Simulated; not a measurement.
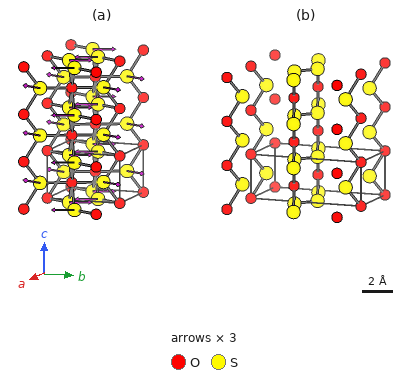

The structure of solid S₂O (a generated structure, set up in Pnnm) before (left) and after (right) a relaxation, at one scale. The purple arrows give the displacements (the part carried along by the change of the cell is left out), magnified 3 times.

A ball-and-stick model of the cell of the calculation, repeated 2 × 1 × 3 with one cell outlined, seen slightly off an axis.

The start is a swapped structure.

These are results of an electronic-structure code, DFT, PAW plane waves, r2SCAN, not measurements. (plane-wave cutoff 500 eV; k-point mesh 5 × 5 × 7; occupations fermi dirac; smearing width 0.1308 eV; no spin polarisation; cell and atoms relaxed; force threshold 0.03 eV/Å; at most 80 steps)

### What changed between the two?

After 21 accepted moves (25 points after the start) the energy has fallen by 899 meV per atom. The largest force component goes from 2.1 to 0.0047 eV/Å. The pressure goes from 15.78 to 0.00 GPa. The line search rejected the trial step at point 3 of the run, counted from 0. At 3 points the geometry stayed and the basis and grid were re-selected for the new cell (energy shift of 23.1 meV per atom at most each time). The largest moves relative to the cell, 0.55 Å, are those of S atoms. O stays in place. The drawn cell changes as follows: a 4.407 → 4.482 Å (+1.7 %), b 5.317 → 8.082 Å (+52.0 %), c 3.294 → 3.059 Å (−7.1 %); the volume changes by +43.6 %. Some distances before and after: O–S 2.176 → 3.572 Å, S–S 2.341 → 1.874 Å, O–S 2.189 → 2.200 Å. The space group stays Pnnm (No. 58).

Time and hardware: the run behind this (6 atoms in its input) took 1.9 min of wall time on 2 threads of Intel Xeon Platinum 8559C (Emerald Rapids), with a peak memory of 0.72 GiB. Command: `dft run input.yaml --threads 2 --pin off --max-ram 3584MiB --backend cpu --events-out ev --progress --plain --runs-dir out`. The host was shared, and the program was a development build.
